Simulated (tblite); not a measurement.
## Run report: C4H12GeO, molecular dynamics (part 1 of 2)

System: C4H12GeO, SMILES CC(C)(C)[O][GeH3].
Method: GFN2-xTB Langevin dynamics, gas phase (tblite 0.8.0).

It belongs to a series of runs on one base structure; here: constitutional isomer.

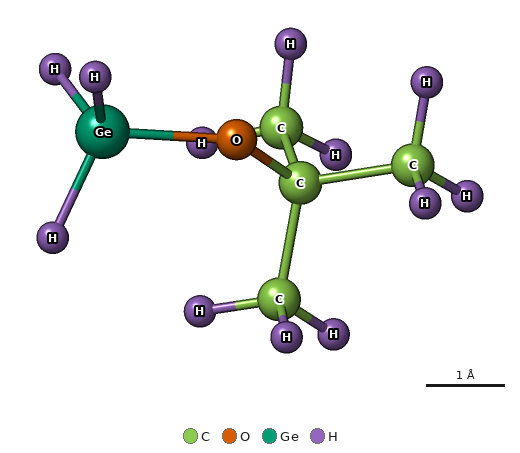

**Figure 1.** The structure as given in the input (ball-and-stick view, seen at a tilt). Sticks mark near contacts. Bond lengths as drawn: C–C 1.53 Å, C–H 1.09 Å, C–O 1.42 Å, Ge–H 1.49 to 1.51 Å and Ge–O 1.73 Å.

### The input
```
{"job": {"kind": "md", "xc": "GFN2-xTB", "basis": "xTB", "temperature": 300, "steps": 2000, "every": 50}, "charge": 0, "multiplicity": 1}
C     -0.681218    -0.774388    -1.169502
C     -0.404998     0.197409    -0.022457
C     -0.673301    -0.484907     1.318745
C     -1.286002     1.441548    -0.164449
O      0.932261     0.662306    -0.080728
Ge     2.439128    -0.184675     0.013543
H     -1.732771    -1.047911    -1.192465
H     -0.412034    -0.310373    -2.115818
H     -0.082390    -1.675656    -1.041378
H     -0.400836     0.184470     2.131771
H     -0.072861    -1.390716     1.398214
H     -1.724015    -0.747341     1.409401
H     -2.337898     1.172059    -0.127889
H     -1.066850     2.138856     0.639789
H     -1.075021     1.933317    -1.110331
H      2.593567    -1.178645    -1.107296
H      3.374794     0.963792    -0.123678
H      2.601684    -0.892829     1.332871
```

The first line tells a small driver script what to run in tblite; the rest is the geometry in Å.

Hardware: 1 CPU thread, shared host.

Run as:
```bash
OMP_NUM_THREADS=1 python <driver script> task.json out
```

### Log
```
t/fs     T/K      E/eV
    0.0   254.5   -563.35498
   25.0   220.4   -562.93081
   50.0   226.7   -562.79055
   75.0   284.2   -562.45967
  100.0   337.0   -562.67471
  125.0   323.8   -562.70264
  150.0   368.2   -562.73013
  175.0   412.8   -562.53800
  200.0   314.2   -562.36120
  225.0   284.0   -562.36854
  250.0   412.4   -562.69757
  275.0   402.1   -562.36263
  300.0   384.5   -562.28728
  325.0   358.3   -562.45307
  350.0   405.5   -562.68732
  375.0   299.0   -562.45305
  400.0   272.7   -562.30331
  425.0   351.1   -562.73824
  450.0   382.2   -562.69070
  475.0   416.1   -562.59103
  500.0   291.7   -562.43547
  525.0   266.5   -562.54212
  550.0   313.2   -562.88394
  575.0   234.9   -562.37690
  600.0   263.6   -562.55183
  625.0   305.8   -562.69534
  650.0   391.7   -562.71539
  675.0   256.3   -562.45145
  700.0   448.0   -562.54248
  725.0   478.8   -562.77926
  750.0   371.6   -562.61923
  775.0   477.8   -562.84248
  800.0   380.2   -562.67659
  825.0   345.2   -562.62235
  850.0   359.4   -562.42372
  875.0   398.8   -562.27103
  900.0   353.4   -562.27493
  925.0   310.3   -562.37844
  950.0   346.4   -562.70506
  975.0   371.8   -562.75365
 1000.0   336.0   -562.61883
```

### Trajectory as extended XYZ (Å, eV, eV/Å), 26 of the 41 frames kept, from step=0 to step=40
```
18
Properties=species:S:1:pos:R:3:forces:R:3 step=0 time_fs=0.0 energy=-563.35498 temperature=254.5
C    -0.6812   -0.7744   -1.1695    0.0009  -0.0005   0.0029
C    -0.4050    0.1974   -0.0225   -0.0044   0.0033   0.0007
C    -0.6733   -0.4849    1.3187    0.0002  -0.0018  -0.0014
C    -1.2860    1.4415   -0.1644   -0.0008   0.0083  -0.0010
O     0.9323    0.6623   -0.0807   -0.0021   0.0046  -0.0010
Ge    2.4391   -0.1847    0.0135    0.0033  -0.0030   0.0022
H    -1.7328   -1.0479   -1.1925    0.0028  -0.0038   0.0018
H    -0.4120   -0.3104   -2.1158   -0.0063   0.0016   0.0023
H    -0.0824   -1.6757   -1.0414    0.0027  -0.0012   0.0002
H    -0.4008    0.1845    2.1318   -0.0061   0.0014  -0.0036
H    -0.0729   -1.3907    1.3982    0.0027  -0.0010  -0.0008
H    -1.7240   -0.7473    1.4094    0.0021  -0.0038  -0.0007
H    -2.3379    1.1721   -0.1279    0.0017   0.0001  -0.0002
H    -1.0668    2.1389    0.6398   -0.0019   0.0020   0.0068
H    -1.0750    1.9333   -1.1103   -0.0019   0.0012  -0.0071
H     2.5936   -1.1786   -1.1073    0.0031  -0.0020   0.0048
H     3.3748    0.9638   -0.1237    0.0016  -0.0029  -0.0002
H     2.6017   -0.8928    1.3329    0.0024  -0.0027  -0.0058
18
Properties=species:S:1:pos:R:3:forces:R:3 step=2 time_fs=50.0 energy=-562.79055 temperature=226.7
C    -0.8662   -0.8729   -1.0616    1.0371  -0.7392  -1.1290
C    -0.3891    0.1461    0.0160   -0.8535  -0.2736  -0.7437
C    -0.6626   -0.4220    1.4290    0.0699  -0.4840  -1.3842
C    -1.2357    1.4279   -0.1606    0.2277   0.4586  -2.1379
O     0.9382    0.5301   -0.2341   -0.8092   0.3720   0.1293
Ge    2.4704   -0.1430    0.0013   -0.1422  -0.4711   0.4900
H    -1.8617   -1.2814   -0.9341   -0.0035   0.0837   0.5459
H    -0.8762   -0.4258   -2.0617   -0.0087   0.4978   0.2531
H    -0.1585   -1.7409   -1.2548   -0.5606   0.8403   0.9566
H    -0.3095    0.2915    2.1414    0.5699  -0.0660   0.5760
H    -0.2837   -1.4659    1.5116    0.0004   0.9697   0.2181
H    -1.7343   -0.4360    1.4931   -0.5210  -0.2679   0.2670
H    -2.2301    1.2328   -0.5421   -0.1813  -0.4688  -0.1257
H    -1.3948    1.9889    0.7079    0.2602   0.6277   1.4599
H    -0.7855    2.1375   -0.9287   -0.1700  -1.0169   0.8963
H     2.7181   -1.0463   -1.1561    0.3188  -0.1126  -0.0698
H     3.1964    1.1245    0.1094    0.4794   0.2139  -0.1532
H     2.4048   -0.8615    1.3207    0.2865  -0.1638  -0.0487
18
Properties=species:S:1:pos:R:3:forces:R:3 step=3 time_fs=75.0 energy=-562.45967 temperature=284.2
C    -0.9208   -0.9801   -0.9443    1.3903  -0.0040  -3.3903
C    -0.4539    0.1463   -0.0770    0.0078  -0.3554   1.4884
C    -0.5496   -0.4637    1.3300    0.2915   0.4255   0.5110
C    -1.3001    1.4034   -0.2305   -0.5455   1.2157  -0.9229
O     0.8954    0.6070   -0.2415   -0.0650  -0.5862  -0.3228
Ge    2.4768   -0.1241    0.0273    0.4992  -0.5094  -0.8843
H    -1.9340   -1.2520   -0.7874   -0.7056  -0.1071   0.4633
H    -0.8792   -0.5758   -2.0073    0.0035  -0.7122   0.7880
H    -0.2824   -1.9058   -0.9322   -0.4260   1.0043   0.2493
H    -0.5157    0.3828    2.0291    0.7671  -0.5149   0.2390
H     0.3101   -1.2055    1.3750   -1.2146   0.9198   0.5339
H    -1.5156   -0.9245    1.5539    0.2729  -0.2572  -0.4067
H    -2.3479    1.4040   -0.5643    0.2704  -1.1368   0.0979
H    -1.3332    1.9874    0.6589    0.2194   0.1806   1.0780
H    -0.8527    2.0981   -0.9477    0.4288  -0.3557  -0.1881
H     2.9861   -1.1145   -1.1772   -0.6448   0.4066   0.8109
H     3.4237    1.0351   -0.1931   -0.3387   0.0711   0.2826
H     2.7169   -0.8669    1.3737   -0.2105   0.3155  -0.4274
18
Properties=species:S:1:pos:R:3:forces:R:3 step=5 time_fs=125.0 energy=-562.70264 temperature=323.8
C    -0.9136   -0.9357   -1.0370   -1.4610  -0.1047   0.5555
C    -0.4202    0.1161    0.0011   -1.0100  -1.7033   0.2454
C    -0.6894   -0.3724    1.4808   -1.4049   0.8437  -1.4059
C    -1.2625    1.3077   -0.2515   -1.8892   2.2126  -0.2011
O     0.9136    0.3850   -0.3626   -0.2251   0.6007   0.2724
Ge    2.4970   -0.0800    0.0225    0.4700  -1.1999   0.4175
H    -2.0322   -1.0656   -1.1454    1.0095   0.5742   0.4906
H    -0.5638   -0.6150   -1.9980    0.3623  -0.1215  -0.3970
H    -0.5711   -1.9088   -0.7628    0.6218  -0.5975  -0.0611
H    -0.5260    0.4192    2.1741    0.4646   0.7212   0.3733
H    -0.0757   -1.1812    1.7171    0.9143  -1.3097   0.3076
H    -1.7697   -0.6419    1.6397    1.0085   0.0254  -0.5880
H    -2.3154    1.1984    0.1053    0.7170  -0.4386  -0.1732
H    -0.9591    2.2399    0.2513    0.4723  -0.3843  -0.2248
H    -1.3660    1.5123   -1.3309    0.3475   0.0471   0.4062
H     2.8503   -1.5065   -0.5584   -0.2118   0.7367   0.2481
H     3.4677    0.9412   -0.4254   -0.1059   0.3084  -0.4957
H     2.6847   -0.0964    1.5116   -0.0797  -0.2106   0.2302
18
Properties=species:S:1:pos:R:3:forces:R:3 step=6 time_fs=150.0 energy=-562.73013 temperature=368.2
C    -0.9303   -1.0634   -0.9925   -0.7157   0.4200  -0.5937
C    -0.4980    0.0976   -0.0604   -0.3718  -0.3235  -0.9579
C    -0.7091   -0.3705    1.3129   -0.7988  -0.3650   2.7241
C    -1.2406    1.4236   -0.2228   -0.2749  -0.1983  -2.1875
O     0.8437    0.3919   -0.2907    1.2659   0.2005  -0.3944
Ge    2.5231   -0.0786    0.0405   -0.8550   0.2666  -1.5519
H    -2.0256   -1.1532   -1.1602    0.5801   0.2748   0.5048
H    -0.5193   -0.9035   -1.9951    0.2124  -0.1688   0.3132
H    -0.5810   -1.9936   -0.5436    0.0966   0.0889  -0.3696
H    -0.3215    0.3318    2.0816   -0.5149   0.0407  -0.5040
H    -0.1575   -1.2733    1.5390    0.0911  -0.4973  -0.2377
H    -1.7952   -0.5721    1.4813    0.8342   0.2137   0.0770
H    -2.2475    1.4963    0.1231   -0.8611  -0.7770  -0.1079
H    -0.7644    2.1274    0.3658    1.4314   1.4185   1.1136
H    -1.1808    1.7987   -1.2745   -0.1258  -0.4609   0.6986
H     2.8664   -1.4660   -0.5575   -0.1222   0.3035   0.2947
H     3.0985    0.9980   -0.9383   -0.1055  -0.5250   0.8287
H     2.7474   -0.0333    1.5008    0.2342   0.0887   0.3499
18
Properties=species:S:1:pos:R:3:forces:R:3 step=8 time_fs=200.0 energy=-562.36120 temperature=314.2
C    -1.1139   -0.8542   -1.0709   -0.6797  -1.9544  -0.7107
C    -0.5059   -0.0013   -0.0128    1.3380   1.5250  -0.9448
C    -0.8050   -0.4447    1.3681    2.0705  -0.4815   1.7337
C    -1.1579    1.3442   -0.2465   -1.4121   1.5253   0.6155
O     0.8830    0.2258   -0.3531    0.2529  -0.3401   0.2193
Ge    2.5494   -0.0402    0.0565    0.7347  -0.2297  -1.9730
H    -2.2094   -0.8749   -0.9746    0.3216   0.0278   0.0051
H    -0.8803   -0.4876   -2.0652    0.1169   0.0997   0.0115
H    -0.7819   -1.9080   -1.0321    0.0534   0.3971   0.1093
H    -0.4691    0.2887    2.1304   -0.8509   0.0946  -0.5460
H    -0.2314   -1.3075    1.7040    0.4882  -0.4851  -0.5400
H    -1.7900   -0.7968    1.4439   -1.4736   0.2935   0.2774
H    -2.2667    1.1448   -0.0534    1.2935   0.8110  -0.5011
H    -0.8326    2.1963    0.4251   -0.1992  -1.1985  -0.4721
H    -0.9552    1.6937   -1.2744   -0.3912  -0.2660   0.4988
H     3.2861   -1.3357   -0.5248   -0.8250   0.2339   0.5286
H     3.4955    0.9556   -0.7601   -0.9907  -0.0846   0.4654
H     2.7471    0.1641    1.4647    0.1526   0.0320   1.2231
18
Properties=species:S:1:pos:R:3:forces:R:3 step=10 time_fs=250.0 energy=-562.69757 temperature=412.4
C    -1.0017   -0.9758   -1.0297   -1.9158  -0.7629  -2.0750
C    -0.4277    0.0378   -0.0926   -0.1841   1.4876  -0.3982
C    -0.6610   -0.4115    1.3354   -0.7666  -1.1743   0.1891
C    -1.1372    1.4562   -0.2227    0.7721  -1.1575  -1.7084
O     0.9481    0.2238   -0.4682   -1.9153   0.3515  -0.3938
Ge    2.4784   -0.0509    0.0820    1.2958  -0.5352   0.6630
H    -2.1263   -1.0137   -0.9327    1.0198   0.0125   0.1267
H    -0.8550   -0.7693   -2.1390    0.2047   0.1546   1.3711
H    -0.6364   -1.9991   -0.8830    0.1214   0.3745   0.2603
H    -0.4141    0.3814    2.0359    0.1916  -0.3630   0.0980
H    -0.1464   -1.3671    1.4957    0.5240   0.4996   0.2808
H    -1.7246   -0.7357    1.4874    0.6386   0.7905  -0.2462
H    -2.2026    1.4034   -0.0490   -0.0316  -0.1646  -0.0638
H    -0.6812    2.0919    0.4806    0.4340   0.7548   0.8894
H    -0.9218    1.8995   -1.2288   -0.3411  -0.5514   0.7326
H     2.8263   -1.5992    0.1327   -0.0473   0.9342  -0.0820
H     3.3487    0.8942   -0.7083   -0.1091  -0.4508  -0.4134
H     2.5497    0.6149    1.4047    0.1088  -0.2000   0.7696
18
Properties=species:S:1:pos:R:3:forces:R:3 step=11 time_fs=275.0 energy=-562.36263 temperature=402.1
C    -1.0500   -0.9586   -1.0193    3.2544  -1.7961  -1.0492
C    -0.4589    0.0448   -0.0881   -0.1453   1.2483   0.0280
C    -0.6346   -0.4642    1.3678    3.3644   1.2180  -0.5881
C    -1.2578    1.3339   -0.3057    3.5077   1.5637  -0.0138
O     0.8735    0.3744   -0.5531    0.3030  -0.7737   1.4441
Ge    2.5134   -0.0509    0.1110   -0.8318   1.9131   0.2776
H    -2.0528   -1.0750   -0.7977   -1.7072  -0.6739   0.1827
H    -0.8708   -0.7020   -2.0777   -0.3138   0.1280   0.4911
H    -0.3914   -1.8853   -0.8557   -1.3746   0.6462  -0.2908
H    -0.2088    0.3655    2.0307   -0.2614  -1.3907  -0.5682
H    -0.0482   -1.4204    1.4094   -0.5215   0.9084   0.5109
H    -1.6324   -0.5852    1.6284   -1.5398  -0.3753   0.1809
H    -2.2740    1.2234   -0.2304   -2.0891  -0.0742   0.7629
H    -0.7533    2.1535    0.2986   -1.1686  -0.8661  -0.2395
H    -1.0404    1.6456   -1.3239   -0.0723   0.0116  -0.3129
H     2.7638   -1.4467    0.1689   -0.0423  -1.8204   0.3803
H     3.3326    0.3499   -1.0568    0.0775   0.5256  -0.0703
H     2.9245    0.6175    1.5387   -0.4394  -0.3925  -1.1255
18
Properties=species:S:1:pos:R:3:forces:R:3 step=13 time_fs=325.0 energy=-562.45307 temperature=358.3
C    -0.9521   -1.1139   -0.8985   -0.9377   1.2190  -0.2582
C    -0.4450    0.0722   -0.0885   -0.5976  -0.3586   0.9267
C    -0.5135   -0.3672    1.3972   -1.7593   1.7829  -0.6575
C    -1.3669    1.2748   -0.3228   -2.0836  -0.9215  -0.4712
O     0.8717    0.3832   -0.5178    0.2391  -0.1065   0.6180
Ge    2.4951   -0.0355    0.0756    0.6127   0.4708  -0.1935
H    -1.9828   -1.3941   -0.5616    0.9896   0.1615  -0.5563
H    -0.9211   -0.7032   -1.9126   -0.3242  -0.8632  -0.1216
H    -0.2538   -1.8946   -0.7571    0.3969  -1.0021  -0.1573
H    -0.2619    0.4715    1.9996    0.9249   0.7488   0.6171
H     0.1782   -1.1490    1.4962    0.3415  -1.2139   0.6076
H    -1.5855   -0.4934    1.7184    1.0942  -0.8477  -0.5905
H    -2.4778    1.0046    0.0089    2.3378   0.6657  -0.0681
H    -0.9472    2.1309    0.1850   -0.3818   0.2200  -0.0959
H    -1.5357    1.4341   -1.4115    0.6606   0.2562   0.7024
H     2.8786   -1.4906    0.3597   -0.5029   0.1776   0.1705
H     3.3061    0.3061   -1.1290   -0.1710   0.0445  -0.3938
H     3.2304    0.8916    1.1204   -0.8394  -0.4333  -0.0782
18
Properties=species:S:1:pos:R:3:forces:R:3 step=14 time_fs=350.0 energy=-562.68732 temperature=405.5
C    -0.8967   -1.2063   -0.8384   -0.7132   0.5421   1.1382
C    -0.4489    0.0526   -0.0651    0.1074  -1.0442   1.0635
C    -0.4917   -0.2590    1.4828   -1.5210   0.2069  -1.7803
C    -1.2338    1.3091   -0.3796   -0.4111   0.0440   0.6787
O     0.8690    0.3562   -0.4924   -0.2259   0.1298  -0.6447
Ge    2.4663   -0.0360    0.0432   -1.0886  -0.2058   0.6887
H    -1.9457   -1.4603   -0.5614    0.7140   0.1871  -0.3935
H    -0.8021   -0.9525   -1.8805   -0.0002  -0.4795  -0.2971
H    -0.2476   -2.0124   -0.4931   -0.0891  -0.0120  -0.5245
H    -0.2146    0.6380    1.9471    0.7183   1.1177   0.8840
H     0.2335   -1.0373    1.6537   -0.3512  -0.3531   0.4404
H    -1.5675   -0.4074    1.7903    1.3137  -0.5652  -0.3215
H    -2.2919    1.3024   -0.0496    0.7431  -0.0618   0.2117
H    -0.6333    2.1007    0.1137   -0.8172  -0.0777  -0.6274
H    -1.2719    1.3825   -1.4465    0.2462   0.5636  -0.5469
H     2.3098   -1.4903    0.4712    0.5614   0.0703  -0.1335
H     3.2681    0.2850   -1.1749    0.0206   0.0092   0.2657
H     2.4127    0.8173    1.2972    0.7926  -0.0714  -0.1016
18
Properties=species:S:1:pos:R:3:forces:R:3 step=16 time_fs=400.0 energy=-562.30331 temperature=272.7
C    -0.9054   -1.3002   -0.6728    0.7019   1.2564   0.1016
C    -0.4942    0.0746   -0.0608    1.9913  -1.6980  -1.1623
C    -0.5039   -0.0440    1.4226    0.5831  -0.1496   0.6857
C    -1.2077    1.2183   -0.6958   -1.3778   0.0429   0.0412
O     0.8723    0.2818   -0.5396    0.0113   0.2721  -0.4590
Ge    2.4668   -0.0270    0.0949   -0.8024   1.4370   0.7481
H    -1.9538   -1.4246   -0.6988   -1.0599  -0.0312  -0.0828
H    -0.4880   -1.2816   -1.6682   -0.0796  -0.3902  -0.2643
H    -0.4731   -2.0790   -0.0766    0.3008  -0.4350   0.0271
H     0.0537    0.8170    1.8510   -0.7974  -0.5891   0.0595
H    -0.0264   -1.0060    1.7415   -0.0845   0.9125  -0.2299
H    -1.5405   -0.1302    1.6714   -0.5089   0.3944   0.7834
H    -2.2865    1.2718   -0.4112    0.5067  -0.6104  -0.9165
H    -0.8607    2.1187   -0.2622    0.8825   1.0420   0.1443
H    -0.9306    1.1616   -1.7656   -0.8312   0.3293   0.5998
H     2.4432   -1.4520    0.2016    0.3171  -1.6065   0.4095
H     3.5441    0.3106   -0.9852   -0.6965   0.2916   0.6271
H     2.2431    0.6749    1.5747    0.9434  -0.4684  -1.1126
18
Properties=species:S:1:pos:R:3:forces:R:3 step=18 time_fs=450.0 energy=-562.69070 temperature=382.2
C    -0.7115   -1.4421   -0.6237    1.4003   0.0426   0.6486
C    -0.3860   -0.0320   -0.1230   -1.0216   0.6449  -0.9910
C    -0.5482    0.1991    1.3824    1.6722   1.2542  -0.8705
C    -1.4007    0.8853   -0.8504    2.9565   2.2036   0.1097
O     0.8936    0.3190   -0.5410    0.5948   0.5721  -0.3187
Ge    2.4437    0.0236    0.1349    0.9807  -0.5341  -0.1991
H    -1.7514   -1.6194   -0.4552   -0.3903  -0.4432  -0.2641
H    -0.3443   -1.5649   -1.6505   -0.6780   0.2838   0.1633
H    -0.0728   -2.1089   -0.0530   -0.2020  -0.4892   0.3277
H    -0.3874    1.2747    1.6594   -0.6152  -0.7933  -0.5086
H     0.2677   -0.2899    1.8517    0.7898  -0.8092   0.5878
H    -1.4247   -0.2131    1.7368   -1.8770  -0.4288   0.7103
H    -2.2817    0.8322   -0.3332   -2.2462  -0.0635   0.8568
H    -0.9950    1.9422   -0.7805   -0.4820  -0.8496   0.2659
H    -1.4965    0.7741   -1.8999   -0.1154  -0.8219  -0.7751
H     2.7493   -1.4904   -0.1212   -0.0821   0.4631   0.3796
H     3.4745    0.7493   -0.7975   -0.7370  -0.1005   0.5458
H     2.5455    0.4061    1.6494    0.0524  -0.1310  -0.6684
18
Properties=species:S:1:pos:R:3:forces:R:3 step=19 time_fs=475.0 energy=-562.59103 temperature=416.1
C    -0.5475   -1.4877   -0.4757    3.5051  -0.7605  -0.5474
C    -0.3723   -0.0141   -0.1417   -1.6105   0.3540   0.2648
C    -0.5841    0.2063    1.3809    1.6923   1.4035  -0.1892
C    -1.4341    0.8405   -0.9002    1.5585  -0.5684  -1.1085
O     0.8827    0.4267   -0.5549    0.2880   0.0506   0.1112
Ge    2.4249    0.0134    0.1192   -0.3196   1.2270   1.7340
H    -1.4865   -1.8978   -0.2647   -1.1907  -0.3071  -0.0014
H    -0.1716   -1.6777   -1.5419   -0.9945   0.3054   1.2351
H     0.2427   -2.0563    0.1494   -1.1358   0.6350  -0.6042
H    -0.2739    1.2828    1.6405   -0.9137  -1.2490  -0.4872
H     0.1934   -0.3644    1.9030   -0.4900  -0.3299   0.0125
H    -1.5812   -0.0323    1.7099   -0.0312   0.0227   0.0491
H    -2.3665    0.8639   -0.4285   -1.1615  -0.1325   0.6117
H    -1.0593    1.8195   -1.0474    0.4418   1.2877   0.6719
H    -1.5213    0.5691   -1.9518   -0.2488  -0.8713   0.0744
H     2.8511   -1.3449   -0.1224    0.1949  -1.1305  -0.1122
H     3.2384    0.9631   -0.6483    0.2928   0.3388  -0.1205
H     2.4475    0.3179    1.8158    0.1231  -0.2755  -1.5941
```

The tblite run behind this (18 atoms in its input) needed 36 s of wall time on one thread (processor not recorded).
